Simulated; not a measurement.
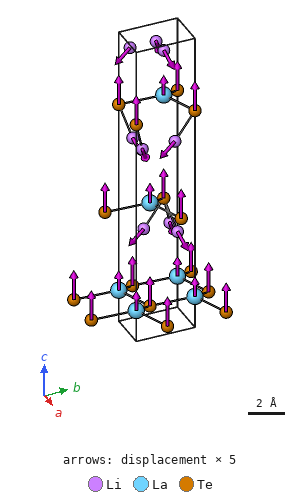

A relaxation of a crystal of Li3LaTe (a generated structure, set up in R3m) (coarse preliminary run). The starting structure is drawn; purple arrows show the displacements (the part carried along by the change of the cell is left out), 5 times their true length.

Style: ball-and-stick. Shown: the conventional cell (3 times the calculation's cell), slightly off an axis. Lengths and directions refer to the drawn axes.

All numbers below come from an electronic-structure code, DFT PBE, scalar-relativistic, plane waves, PAW. (plane-wave cutoff 420 eV; k-point mesh 6 × 6 × 6; occupations gaussian; smearing width 0.1 eV; no spin polarisation; cell and atoms relaxed; force threshold 0.04 eV/Å; at most 70 steps)

Question: What did the optimiser do to the structure, and how much energy did it gain?

Answer: The Te atom moves most relative to the cell: 0.35 Å along +c. Largest moves by element: Te 0.35 Å, Li 0.27 Å, La 0.24 Å. Cell: a = b 4.545 → 5.556 Å (+22.3 %), c 17.050 → 16.961 Å (−0.5 %). Volume +48.7 %. Some distances before and after: Li–Li 2.016 → 2.777 Å, Li–Te 2.096 → 2.792 Å, La–Li 3.130 → 3.786 Å, La–Te 2.655 → 3.221 Å. Bond angles that change, for instance: Li–Te–La 81.5° → 77.7°, Li–Te–La 132.5° → 130.2°, Li–Te–Li 57.5° → 59.7°. The space group stays R3m (No. 160). After 10 accepted moves (12 points after the start) the energy has fallen by 1402 meV per atom. Largest force component: 6.2 eV/Å at the start, 0.016 eV/Å at the end. Pressure: 38.28 GPa at the start and −0.05 GPa at the end. At 2 points the geometry stayed and the basis and grid were re-selected for the new cell (energy shift of 13.6 meV per atom at most each time). Cost: 2.6 min on 1 thread of AMD EPYC 7R43 64-Core Processor (Zen 3), with other jobs on the host, peak memory 0.49 GiB.
